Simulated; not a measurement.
**LaS: a line through an energy map**

How does the energy of LaS (Fm-3m, No. 225; 2 atoms in the cell) vary with volume per atom, at c/a of the conventional cell = 1.000?

Program: an electronic-structure code. Level of theory: DFT PBE, scalar-relativistic, plane waves, PAW. These are calculated values, not measurements.

19 further runs of the same task are left out: 19 set aside as unsound or not needed.

### Step 1. The structure to begin with

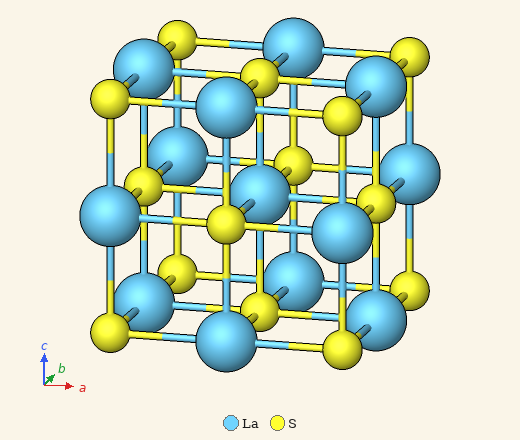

Start, viewed slightly off an axis; lanthanum blue, sulfur yellow. Atoms on the faces are drawn again on the opposite ones. The cell drawn here is the conventional one.

Coordinates:

```cif
data_structure
_symmetry_space_group_name_H-M 'P 1'
_symmetry_Int_Tables_number 1
_cell_length_a 4.1597
_cell_length_b 4.1597
_cell_length_c 4.1597
_cell_angle_alpha 60.000
_cell_angle_beta 60.000
_cell_angle_gamma 60.000
_cell_volume 50.89
loop_
_atom_site_label
_atom_site_type_symbol
_atom_site_fract_x
_atom_site_fract_y
_atom_site_fract_z
_atom_site_occupancy
La1 La 0.50000 0.50000 0.50000 1
S1 S 0.00000 0.00000 0.00000 1
```

It is the result of an earlier relaxation at this level (volume 25.45 Å³/atom; gap on the mesh: none (metal)).

### Step 2. What is varied

The energy is mapped over volume and the cell's shape.

- volume per atom: 7 values from 21.38 to 29.52 Å³
- c/a of the conventional cell: 7 values from 0.886 to 1.128

Nothing else is relaxed (symmetry fixes all fractional coordinates). Energies count from the relaxed crystal. Points are written as (first, second).

### Step 3. Point (21.38 Å³, 1.000)

File input.yaml:

```yaml
crystal:
  lattice:
    - [0.0, 2.7752928295, 2.7752928295]
    - [2.7752928295, 0.0, 2.7752928295]
    - [2.7752928295, 2.7752928295, 0.0]
  atoms:
    - { symbol: La, position: [0.5, 0.5, 0.5] }
    - { symbol: S, position: [0.0, 0.0, 0.0] }
basis:
  ecutwfc: 420
kpoints:
  mp_grid: { grid: [14, 14, 14] }
hamiltonian:
  xc: pbe
scf:
  occupations: { method: gaussian, width: 0.15 }
output:
  forces: true
  stress: true
  eigenvalues: true
```

Run with:

```
$ dft run input.yaml --threads 2 --pin off --max-ram 5120MiB --backend cpu --events-out ev --progress --plain --runs-dir out
```

Standard output, shortened:

```text
Warning: RAYON_NUM_THREADS=2 ignored (pool sized by the plan → 2); use --threads N
[...]
Pseudopotentials: kind: paw
Pseudopotential: La, paw, valence charge 11, recommended cutoff 420 eV (normal), La.paw
Pseudopotential: S, paw, valence charge 6, recommended cutoff 420 eV (normal), S.paw
Functional definition: PBE
[...]
Crystal: 2 atoms, lattice volume = 42.752 Å³
Basis set: ecut = 420 eV, 869 PW (Γ), exchange–correlation on 54×54×54 points (8 copies of the dense FFT grid, shifted against one another)
Bands: 13, of which v1, the nominal top of the filled ones, is band 9 counted from 1 (8 counted from 0)
Symmetry: 48 space group operations
Space group: Fm-3m (ITA 225), of the structure as read, at distance tolerance 3.5e-5 Å
k-points: 104 of 2744
[...]
SCF iter   1: F=—  HF=-7156.058259 eV  |F-HF|=—  |Δ(HF+E_count)|=         —  Δρ=1.32e-3  dr2=3.53e-4  ethr=1.77e-3  ⟨swp⟩=4.7  Hψ=6900  notcnv=0
[...]
SCF iter   6: F=-7156.056630 eV  HF=-7156.056630 eV  |F-HF|=7.13e-10  |Δ(HF+E_count)|=   1.78e-8  Δρ=2.30e-6  dr2=1.89e-9  ethr=1.99e-10  ⟨swp⟩=2.7  Hψ=5044  notcnv=0
[...]
SCF converged after 6 iterations
Free energy (F): -7156.056630 eV
[...]
E sigma→0 (E₀):  -7156.050964 eV
Entropy (-TS):   -0.011332 eV (-5.666 meV/atom)
Fermi energy:    13.851455 eV
[...]
--- Forces (eV/Å), atoms counted from 1 ---
  atom   1  La     0.00000000    -0.00000000    -0.00000000
  atom   2  S     -0.00000000     0.00000000    -0.00000000
[...]
--- Stress (GPa, compression-positive) ---
       20.670550       0.000000       0.000000
        0.000000      20.670550      -0.000000
        0.000000       0.000000      20.670550
  P = ⅓ Tr σ = 20.6706 GPa (206.706 kbar)
--- Band table (eV; the first three rows and the last of 104) ---
  k-point 0: bands = ["-18.6589", "-2.0919", "-2.0919", "-2.0919", "-0.2210", "10.6423", "10.6423", "10.6423", "14.0215", "14.0215", "14.0215", "15.1907", "15.1907"]
[...]
```

It took 2.9 s on 2 threads of Arm Neoverse N1, shared host; peak memory 0.35 GiB.

On the map this point reads 224 meV/atom.

### Step 4. Grid point (22.73 Å³, 1.000)

Changes to input.yaml since step 3:

```diff
@@ -2,5 +2,5 @@
   lattice:
-    - [0.0, 2.7752928295, 2.7752928295]
-    - [2.7752928295, 0.0, 2.7752928295]
-    - [2.7752928295, 2.7752928295, 0.0]
+    - [0.0, 2.8328195916, 2.8328195916]
+    - [2.8328195916, 0.0, 2.8328195916]
+    - [2.8328195916, 2.8328195916, 0.0]
   atoms:
```

Run with:

```
$ dft run input.yaml --threads 2 --pin off --max-ram 5120MiB --backend cpu --events-out ev --progress --plain --runs-dir out
```

Standard output, shortened:

```text
Warning: RAYON_NUM_THREADS=2 ignored (pool sized by the plan → 2); use --threads N
[...]
Pseudopotentials: kind: paw
Pseudopotential: La, paw, valence charge 11, recommended cutoff 420 eV (normal), La.paw
Pseudopotential: S, paw, valence charge 6, recommended cutoff 420 eV (normal), S.paw
Functional definition: PBE
[...]
Crystal: 2 atoms, lattice volume = 45.466 Å³
Basis set: ecut = 420 eV, 893 PW (Γ), exchange–correlation on 54×54×54 points (8 copies of the dense FFT grid, shifted against one another)
Bands: 13, of which v1, the nominal top of the filled ones, is band 9 counted from 1 (8 counted from 0)
Symmetry: 48 space group operations
Space group: Fm-3m (ITA 225), of the structure as read, at distance tolerance 3.6e-5 Å
k-points: 104 of 2744
[...]
SCF iter   1: F=—  HF=-7156.327745 eV  |F-HF|=—  |Δ(HF+E_count)|=         —  Δρ=1.04e-3  dr2=1.09e-4  ethr=1.77e-3  ⟨swp⟩=4.6  Hψ=6837  notcnv=0
[...]
SCF iter   6: F=-7156.326753 eV  HF=-7156.326753 eV  |F-HF|=6.09e-11  |Δ(HF+E_count)|=   6.77e-9  Δρ=1.94e-6  dr2=7.61e-10  ethr=8.24e-11  ⟨swp⟩=3.1  Hψ=4278  notcnv=0
[...]
SCF converged after 6 iterations
Free energy (F): -7156.326753 eV
[...]
E sigma→0 (E₀):  -7156.320629 eV
Entropy (-TS):   -0.012248 eV (-6.124 meV/atom)
Fermi energy:    13.014518 eV
[...]
--- Forces (eV/Å), atoms counted from 1 ---
  atom   1  La     0.00000000    -0.00000000     0.00000000
  atom   2  S     -0.00000000     0.00000000    -0.00000000
[...]
--- Stress (GPa, compression-positive) ---
       11.671743       0.000000      -0.000000
        0.000000      11.671743       0.000000
       -0.000000       0.000000      11.671743
  P = ⅓ Tr σ = 11.6717 GPa (116.717 kbar)
--- Band table (eV; the first three rows and the last of 104) ---
  k-point 0: bands = ["-19.7089", "-3.1820", "-3.1820", "-3.1820", "-1.0234", "9.7630", "9.7630", "9.7630", "13.1966", "13.1966", "13.1966", "14.2832", "14.2832"]
[...]
```

It took 3 s on 2 threads of Arm Neoverse N1, shared host; peak memory 0.36 GiB.

On the map this point reads 89 meV/atom.

### Step 5. The run at (24.09 Å³, 1.000)

Changes to input.yaml since step 4:

```diff
@@ -2,5 +2,5 @@
   lattice:
-    - [0.0, 2.8328195916, 2.8328195916]
-    - [2.8328195916, 0.0, 2.8328195916]
-    - [2.8328195916, 2.8328195916, 0.0]
+    - [0.0, 2.8881002669, 2.8881002669]
+    - [2.8881002669, 0.0, 2.8881002669]
+    - [2.8881002669, 2.8881002669, 0.0]
   atoms:
@@ -20 +20,5 @@
   eigenvalues: true
+  write_density: true
+  write_potential: true
+  elf: true
+  volumetric_format: npy
```

Run with:

```
$ dft run input.yaml --threads 2 --pin off --max-ram 5120MiB --backend cpu --events-out ev --progress --plain --runs-dir out
```

Standard output, shortened:

```text
[...]
SCF converged after 6 iterations
Free energy (F): -7156.465101 eV
[...]
E sigma→0 (E₀):  -7156.458470 eV
Entropy (-TS):   -0.013261 eV (-6.631 meV/atom)
Fermi energy:    12.258547 eV
[...]
--- Forces (eV/Å), atoms counted from 1 ---
  atom   1  La     0.00000000    -0.00000000    -0.00000000
  atom   2  S     -0.00000000     0.00000000    -0.00000000
[...]
--- Stress (GPa, compression-positive) ---
        4.992264      -0.000000       0.000000
       -0.000000       4.992264       0.000000
        0.000000      -0.000000       4.992264
  P = ⅓ Tr σ = 4.9923 GPa (49.923 kbar)
--- Band table (eV; the first three rows and the last of 104) ---
  k-point 0: bands = ["-20.6678", "-4.1673", "-4.1673", "-4.1673", "-1.7211", "8.9845", "8.9845", "8.9845", "12.4507", "12.4507", "12.4507", "13.4649", "13.4649"]
[...]
```

Wall time 4.1 s (2 threads of Arm Neoverse N1, shared host); peak memory 0.37 GiB.

Axes a, b and c in the maps are those of this run's conventional cell (a, b, c = 5.776, 5.776, 5.776 Å).

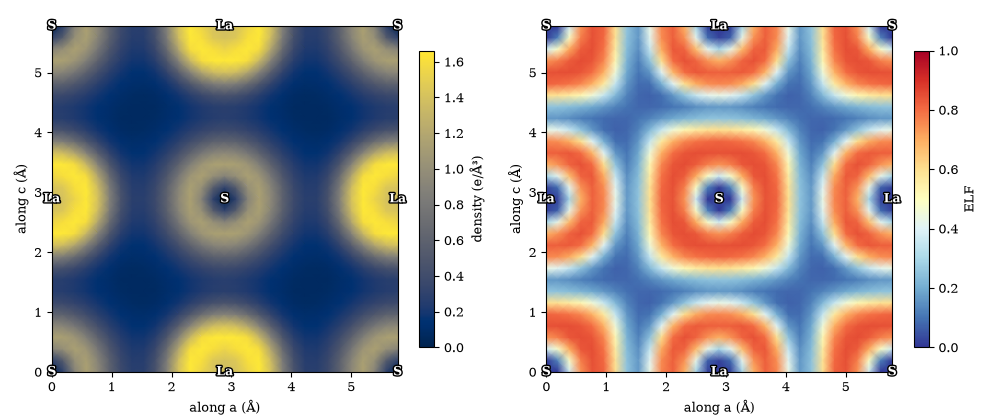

Density (left) and ELF (right) in a lattice plane of the grid's cell (edges 5.78 and 5.78 Å, at 0.000 of the third edge), which holds La and S. Only atoms in the plane are labelled. Both are smooth fields of the valence electrons: close to the nuclei they are not physical.

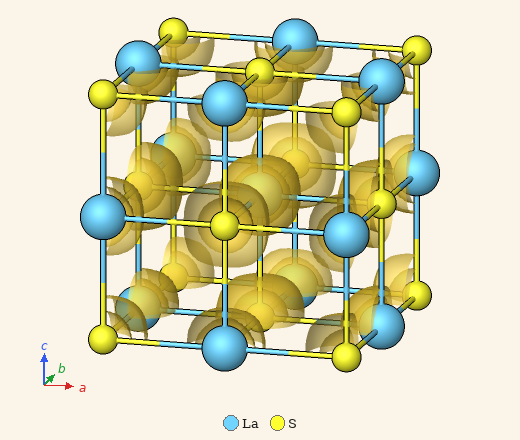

Surface of ELF = 0.80, drawn in one cell.

Maxima of ELF outside the ion cores: 0.86 in the shell around S, 0.8 Å from S.

Energy on the map's scale: 20 meV/atom.

### Step 6. Grid point (26.80 Å³, 1.000)

File input.yaml:

```yaml
crystal:
  lattice:
    - [0.0, 2.9927603208, 2.9927603208]
    - [2.9927603208, 0.0, 2.9927603208]
    - [2.9927603208, 2.9927603208, 0.0]
  atoms:
    - { symbol: La, position: [0.5, 0.5, 0.5] }
    - { symbol: S, position: [0.0, 0.0, 0.0] }
basis:
  ecutwfc: 420
kpoints:
  mp_grid: { grid: [14, 14, 14] }
hamiltonian:
  xc: pbe
scf:
  occupations: { method: gaussian, width: 0.15 }
output:
  forces: true
  stress: true
  eigenvalues: true
```

Run with:

```
$ dft run input.yaml --threads 2 --pin off --max-ram 5120MiB --backend cpu --events-out ev --progress --plain --runs-dir out
```

Standard output, shortened:

```text
Warning: RAYON_NUM_THREADS=2 ignored (pool sized by the plan → 2); use --threads N
[...]
Pseudopotentials: kind: paw
Pseudopotential: La, paw, valence charge 11, recommended cutoff 420 eV (normal), La.paw
Pseudopotential: S, paw, valence charge 6, recommended cutoff 420 eV (normal), S.paw
Functional definition: PBE
[...]
Crystal: 2 atoms, lattice volume = 53.610 Å³
Basis set: ecut = 420 eV, 1067 PW (Γ), exchange–correlation on 60×60×60 points (8 copies of the dense FFT grid, shifted against one another)
Bands: 13, of which v1, the nominal top of the filled ones, is band 9 counted from 1 (8 counted from 0)
Symmetry: 48 space group operations
Space group: Fm-3m (ITA 225), of the structure as read, at distance tolerance 3.8e-5 Å
k-points: 104 of 2744
[...]
SCF iter   1: F=—  HF=-7156.473777 eV  |F-HF|=—  |Δ(HF+E_count)|=         —  Δρ=1.35e-3  dr2=8.46e-4  ethr=1.77e-3  ⟨swp⟩=4.2  Hψ=6677  notcnv=0
[...]
SCF iter   6: F=-7156.472982 eV  HF=-7156.472982 eV  |F-HF|=1.92e-8  |Δ(HF+E_count)|=   9.63e-8  Δρ=8.07e-6  dr2=1.73e-8  ethr=5.88e-10  ⟨swp⟩=5.6  Hψ=6300  notcnv=0
[...]
SCF converged after 6 iterations
Free energy (F): -7156.472982 eV
[...]
E sigma→0 (E₀):  -7156.465220 eV
Entropy (-TS):   -0.015524 eV (-7.762 meV/atom)
Fermi energy:    10.943602 eV
[...]
--- Forces (eV/Å), atoms counted from 1 ---
  atom   1  La     0.00000000     0.00000000     0.00000000
  atom   2  S     -0.00000000     0.00000000     0.00000000
[...]
--- Stress (GPa, compression-positive) ---
       -3.676890       0.000000      -0.000000
        0.000000      -3.676890       0.000000
        0.000000      -0.000000      -3.676890
  P = ⅓ Tr σ = -3.6769 GPa (-36.769 kbar)
--- Band table (eV; the first three rows and the last of 104) ---
  k-point 0: bands = ["-22.3494", "-5.8781", "-5.8781", "-5.8781", "-2.8787", "7.6690", "7.6690", "7.6690", "11.1515", "11.1515", "11.1515", "12.0372", "12.0451"]
[...]
```

It took 3.3 s on 2 threads of Arm Neoverse N1, shared host; peak memory 0.37 GiB.

That is 16 meV/atom from the zero.

### Step 7. A run with other settings

Changes to input.yaml since step 6:

```diff
@@ -16,5 +16,9 @@
   occupations: { method: gaussian, width: 0.15 }
+  max_iter: 80
 output:
   forces: true
+  eigenvalues: true
   stress: true
-  eigenvalues: true
+magnetization:
+  spin_polarized: true
+  initial_magnetization: 1
```

Run with:

```
$ dft run input.yaml --threads 2 --pin off --max-ram 5120MiB --backend cpu --events-out ev --progress --plain --runs-dir out
```

Standard output, shortened:

```text
Warning: RAYON_NUM_THREADS=2 ignored (pool sized by the plan → 2); use --threads N
[...]
Pseudopotentials: kind: paw
Pseudopotential: La, paw, valence charge 11, recommended cutoff 420 eV (normal), La.paw
Pseudopotential: S, paw, valence charge 6, recommended cutoff 420 eV (normal), S.paw
Functional definition: PBE
[...]
Crystal: 2 atoms, lattice volume = 53.610 Å³
Basis set: ecut = 420 eV, 1067 PW (Γ), exchange–correlation on 60×60×60 points (8 copies of the dense FFT grid, shifted against one another)
Bands: 13, of which v1, the nominal top of the filled ones, is band 9 counted from 1 (8 counted from 0)
Symmetry: 48 space group operations
Space group: Fm-3m (ITA 225), of the structure as read, at distance tolerance 3.8e-5 Å
Magnetic group: BNS 225.116 (UNI 1618), of the structure as read, at distance tolerance 3.8e-5 Å
k-points: 104 of 2744
[...]
Starting moments: Σ|m| = 1 μB on 2 of 2 sites
[...]
WARN: the starting moments were not kept: the SCF closed with an absolute magnetisation of 9.0e-6 μB, where they sum to 1 μB in size (2 sites). That is at most 0.1 of that sum. Measured as dr2_m measures the in/out step, that magnetisation stands 4.7e-12 eV from none, at or under the [...]
SCF converged after 11 iterations
Magnetization: 0.0000 μB (8.5000 up, 8.5000 down)
Absolute magnetization: 0.0000 μB (∫|ρ↑−ρ↓|, with the PAW one-centre terms)
Spin contamination: 0.0000 ħ² per cell (⟨S²⟩ above its minimum at these occupations)
Per-site moments (μB) at R_I (Å): [(2.6712861145774486e-6, 1.23451363233), (-7.211738814768533e-7, 1.23451363233)]
Free energy (F): -7156.472982 eV
[...]
E sigma→0 (E₀):  -7156.465220 eV
Entropy (-TS):   -0.015524 eV (-7.762 meV/atom)
Fermi energy:    10.943569 eV
[...]
--- Forces (eV/Å), atoms counted from 1 ---
  atom   1  La     0.00000000    -0.00000000     0.00000000
  atom   2  S     -0.00000000     0.00000000     0.00000000
[...]
--- Stress (GPa, compression-positive) ---
       -3.676811      -0.000000       0.000000
        0.000000      -3.676811       0.000000
        0.000000      -0.000000      -3.676811
  P = ⅓ Tr σ = -3.6768 GPa (-36.768 kbar)
--- Band table (eV; the first three rows and the last of 208) ---
  k-point 0 ↑: bands = ["-22.3495", "-5.8781", "-5.8781", "-5.8781", "-2.8788", "7.6690", "7.6690", "7.6690", "11.1515", "11.1515", "11.1515", "12.0371", "12.0451"]
[...]
```

Wall time 11 s (2 threads of Arm Neoverse N1, shared host); peak memory 0.43 GiB.

### Step 8. Checking the result

This run ends as converged, with warnings (seeded moment not kept). Its log warns: «the starting moments were not kept: the SCF closed with an absolute magnetisation of 9.0e-6 μB, where they sum to 1 μB in size (2 sites) ...»

Look at the input: magnetization.spin_polarized is true; magnetization.initial_magnetization is 1. The risk: unrealistic starting moment. The run ends with a total moment of 0.00 μB. Here it did no harm, as the sound run's energy shows (within 1 meV an atom).

To undo it: delete magnetization.spin_polarized and magnetization.initial_magnetization (the default then holds).

```tsv
run	ending	energy change	pressure (GPa)	gap (eV)	force (eV/Å)	cycles	time
step 6	converged	0	-3.7	0.00	0.00	6	3.3 s
altered	converged	0.0 meV/atom	-3.7	0.00	0.00	11	11 s
```

With the changed spin polarisation the energy stays within 0.5 meV/atom: no moment survives, so both runs end on the same non-magnetic state.

### Step 9. The run at (28.16 Å³, 1.000)

Changes to input.yaml since step 6:

```diff
@@ -2,5 +2,5 @@
   lattice:
-    - [0.0, 2.9927603208, 2.9927603208]
-    - [2.9927603208, 0.0, 2.9927603208]
-    - [2.9927603208, 2.9927603208, 0.0]
+    - [0.0, 3.0424339925, 3.0424339925]
+    - [3.0424339925, 0.0, 3.0424339925]
+    - [3.0424339925, 3.0424339925, 0.0]
   atoms:
```

Run with:

```
$ dft run input.yaml --threads 2 --pin off --max-ram 5120MiB --backend cpu --events-out ev --progress --plain --runs-dir out
```

Standard output, shortened:

```text
Warning: RAYON_NUM_THREADS=2 ignored (pool sized by the plan → 2); use --threads N
[...]
Pseudopotentials: kind: paw
Pseudopotential: La, paw, valence charge 11, recommended cutoff 420 eV (normal), La.paw
Pseudopotential: S, paw, valence charge 6, recommended cutoff 420 eV (normal), S.paw
Functional definition: PBE
[...]
Crystal: 2 atoms, lattice volume = 56.324 Å³
Basis set: ecut = 420 eV, 1067 PW (Γ), exchange–correlation on 60×60×60 points (8 copies of the dense FFT grid, shifted against one another)
Bands: 13, of which v1, the nominal top of the filled ones, is band 9 counted from 1 (8 counted from 0)
Symmetry: 48 space group operations
Space group: Fm-3m (ITA 225), of the structure as read, at distance tolerance 3.8e-5 Å
k-points: 104 of 2744
[...]
SCF iter   1: F=—  HF=-7156.387461 eV  |F-HF|=—  |Δ(HF+E_count)|=         —  Δρ=1.44e-3  dr2=1.33e-3  ethr=1.77e-3  ⟨swp⟩=4.1  Hψ=6557  notcnv=0
[...]
SCF iter   6: F=-7156.386309 eV  HF=-7156.386309 eV  |F-HF|=3.11e-8  |Δ(HF+E_count)|=   4.89e-8  Δρ=1.42e-5  dr2=6.26e-8  ethr=5.88e-10  ⟨swp⟩=5.8  Hψ=6372  notcnv=0
[...]
SCF converged after 6 iterations
Free energy (F): -7156.386309 eV
[...]
E sigma→0 (E₀):  -7156.377934 eV
Entropy (-TS):   -0.016750 eV (-8.375 meV/atom)
Fermi energy:    10.367710 eV
[...]
--- Forces (eV/Å), atoms counted from 1 ---
  atom   1  La     0.00000000     0.00000000     0.00000000
  atom   2  S     -0.00000000     0.00000000     0.00000000
[...]
--- Stress (GPa, compression-positive) ---
       -6.418732       0.000000      -0.000000
        0.000000      -6.418732       0.000000
       -0.000000       0.000000      -6.418732
  P = ⅓ Tr σ = -6.4187 GPa (-64.187 kbar)
--- Band table (eV; the first three rows and the last of 104) ---
  k-point 0: bands = ["-23.0874", "-6.6242", "-6.6242", "-6.6242", "-3.3651", "7.1096", "7.1096", "7.1096", "10.5818", "10.5818", "10.5818", "11.1686", "11.3493"]
[...]
```

Wall time 3.4 s (2 threads of Arm Neoverse N1, shared host); peak memory 0.38 GiB.

Energy on the map's scale: 60 meV/atom.

### Step 10. The run at (29.52 Å³, 1.000)

Changes to input.yaml since step 9:

```diff
@@ -2,5 +2,5 @@
   lattice:
-    - [0.0, 3.0424339925, 3.0424339925]
-    - [3.0424339925, 0.0, 3.0424339925]
-    - [3.0424339925, 3.0424339925, 0.0]
+    - [0.0, 3.0905365232, 3.0905365232]
+    - [3.0905365232, 0.0, 3.0905365232]
+    - [3.0905365232, 3.0905365232, 0.0]
   atoms:
```

Run with:

```
$ dft run input.yaml --threads 2 --pin off --max-ram 5120MiB --backend cpu --events-out ev --progress --plain --runs-dir out
```

Standard output, shortened:

```text
[...]
SCF converged after 7 iterations
Free energy (F): -7156.259581 eV
[...]
E sigma→0 (E₀):  -7156.250564 eV
Entropy (-TS):   -0.018034 eV (-9.017 meV/atom)
Fermi energy:    9.836963 eV
[...]
--- Forces (eV/Å), atoms counted from 1 ---
  atom   1  La     0.00000000    -0.00000000    -0.00000000
  atom   2  S     -0.00000000    -0.00000000     0.00000000
[...]
--- Stress (GPa, compression-positive) ---
       -8.439499       0.000000       0.000000
        0.000000      -8.439499       0.000000
        0.000000       0.000000      -8.439499
  P = ⅓ Tr σ = -8.4395 GPa (-84.395 kbar)
--- Band table (eV; the first three rows and the last of 104) ---
  k-point 0: bands = ["-23.7663", "-7.3090", "-7.3090", "-7.3090", "-3.8030", "6.6036", "6.6036", "6.6036", "10.0563", "10.0563", "10.0563", "10.3838", "10.7041"]
[...]
```

Wall time 3.7 s (2 threads of Arm Neoverse N1, shared host); peak memory 0.38 GiB.

That is 123 meV/atom from the zero.

### Step 11. What came out

```
volume per atom (Å³)  step  energy (meV/atom)  slope (meV/atom per Å³)  pressure (GPa)
               21.38     3                224                     −129            20.7
               22.73     4                 89                      −73            11.7
               24.09     5                 20                      −31             5.0
               25.45     –                  0                        0             0.0
               26.80     6                 16                       23            −3.7
               28.16     9                 60                       40            −6.4
               29.52    10                123                       53            −8.4
```

Energies count from the relaxed crystal. Rows without a step come from runs not printed here or follow by symmetry. Slopes come from the forces (and the stress, where the cell changes), not from differences of energies.

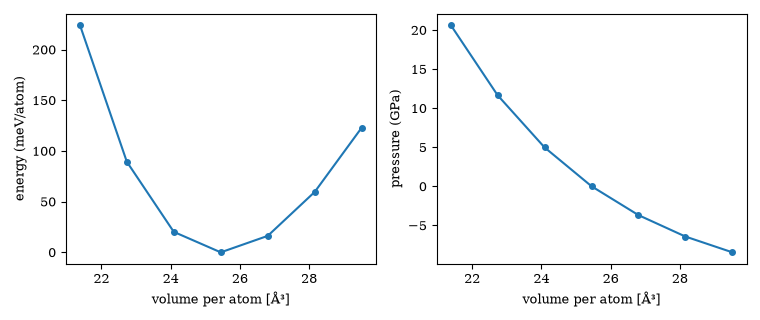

Energy and pressure along the line.

```tsv
run	outcome
step 7, run with spin_polarized true, initial_magnetization 1 (against step 6)	converged, 11 SCF cycles
```

What this shows: Along the line the energy is lowest at 25.45 Å³, 0 meV/atom from the zero. A fit to energies and slopes at the lowest point and its two neighbours puts the minimum at 25.454 Å³, with a curvature of about 20 meV/atom per (Å³)². V·d²E/dV² there is about 80 GPa, a bulk modulus under this line's constraint. The well is lopsided: two grid steps out, the energy rises by 89 meV/atom towards smaller values and 60 meV/atom towards larger ones. The highest point computed, at 21.38 Å³, lies 224 meV/atom above the lowest. This is one cut through a surface in two coordinates; it holds the lowest point sampled, which need not be a minimum. Spin-orbit coupling is left out for La. Spin polarisation is off in the runs that give these values; a magnetic solution could lie lower.
